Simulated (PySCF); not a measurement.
# C₄H₁₄N₂OSi₂: what the fields show

Input file:

```
{"job": {"kind": "nmr", "xc": "PBE0", "basis": "pcSseg-1"}, "charge": 0, "multiplicity": 1}
C     -3.785971     0.323813     0.433515
N     -2.455571     0.869604     0.322642
Si    -1.186104    -0.020439    -0.425113
C     -0.653737    -1.510502     0.614813
C      0.858418    -1.665449     0.455847
Si     1.600797     0.065911     0.422820
O      2.940694    -0.023747    -0.491489
C      3.857804     0.996431    -0.729059
N      0.270459     0.903615    -0.289067
H     -4.353162     0.865070     1.192136
H     -4.342282     0.365584    -0.510017
H     -3.706420    -0.717902     0.733903
H     -2.479402     1.861665     0.140110
H     -1.430087    -0.381884    -1.837844
H     -0.879511    -1.311975     1.664221
H     -1.165104    -2.438340     0.353699
H      1.073832    -2.169248    -0.486661
H      1.264953    -2.294293     1.246877
H      1.917914     0.657602     1.730390
H      4.213749     1.425695     0.210538
H      4.702959     0.574953    -1.274217
H      3.406910     1.793714    -1.324946
H      0.324110     1.857108    -0.597144
```

Run with:

```sh
OMP_NUM_THREADS=1 python probes_run.py task.json out
```

Geometry: GFN2-xTB.

Method: PBE0/pcSseg-1, SCF density, gas phase, non-relativistic (PySCF 2.14.0).

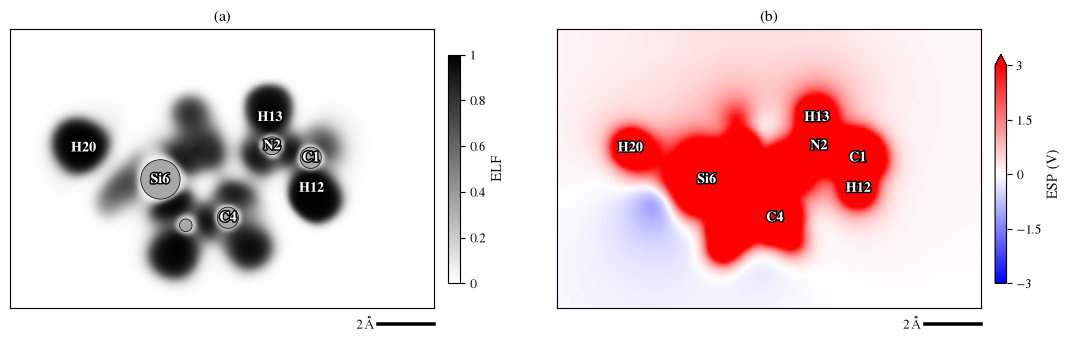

Figure 1. (a) electron localisation function; (b) electrostatic potential on the plane of atoms C1, N2 and H13. Grey discs cover the atomic cores in the ELF map.

**What do the fields say about this system?**

The plane passes through C, N, Si and H nuclei.
C–N (1.44 Å): the ELF peaks at about 0.95 between the atoms (a covalent bond).
N–H (1.01 Å): the ELF climbs to about 1 towards the hydrogen, as it does in any bond to H (an ordinary covalent bond to hydrogen).
In this plane, outside the dense part of the molecule, the potential is most negative (−1.0 V) near O7, which lies off the plane.

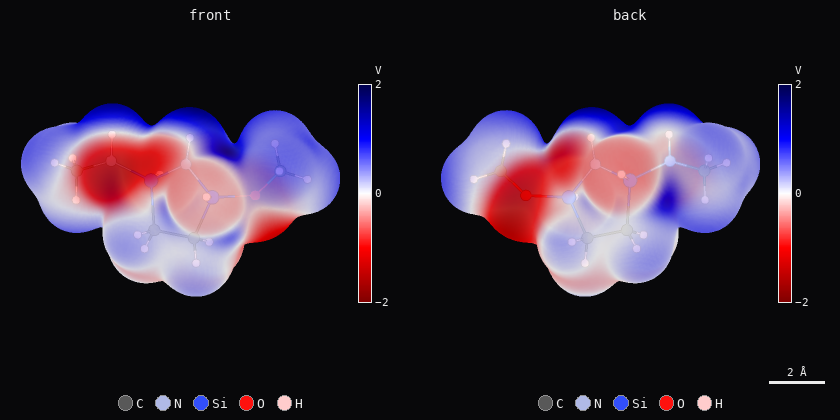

Figure 2. The molecular electrostatic potential painted on the density surface at 0.002 e/bohr³, seen from the front and from behind; the colour scale runs from red (negative) to blue (positive).

**Where is the surface potential most negative and most positive?**

The most negative region (about −1.5 V, or −35 kcal/mol for a unit charge) lies over N2 and O7, the most positive (about +1.6 V, or +37 kcal/mol for a unit charge) over H23.

**What dipole moment does the calculation give?**

Its dipole moment is 1.93 D.

Time and hardware: the PBE0/pcSseg-1 NMR shielding run behind this (23 atoms in its input) needed 2.1 min of wall time on one thread of Arm Neoverse N1, with a peak memory of 1 GiB. The host was shared with other jobs.
